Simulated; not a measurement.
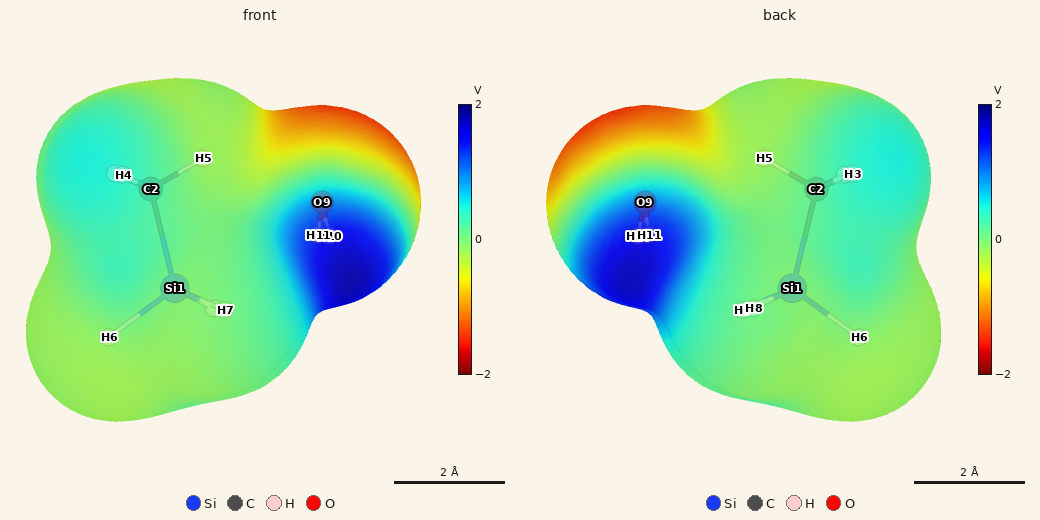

*CH6Si···H2O. The electrostatic potential painted on the density surface at 0.001 e/bohr³, seen from the front and from behind; red is negative and blue positive.*

Theory: RKS LDA/6-31G* in the program.

```xyz
11

Si    0.2300   -0.2773    0.2397
C     0.3253   -0.0092    2.0795
H     0.5941   -0.9410    2.6089
H     1.0700    0.7650    2.3376
H    -0.6797    0.3209    2.4044
H     1.5387   -0.7325   -0.3491
H    -0.1563    0.9813   -0.4939
H    -0.7891   -1.3295   -0.1215
O    -2.6188    0.6031    1.1554
H    -2.3746    1.2261    0.4406
H    -2.7042   -0.2551    0.6908
```

Describe the electrostatic potential map.

The most negative region (about −1.4 V) lies over O9, the most positive (about +1.8 V) over H10 and H11. O9 is a likely acceptor of a hydrogen bond.

Timing: the LDA/6-31G* relaxation behind this (11 atoms in its input) took 42 s (wall time) on one thread of Intel Xeon at 2.6 GHz (Ice Lake), with a peak memory of 0.15 GiB. The host was shared, and the program was a development build.
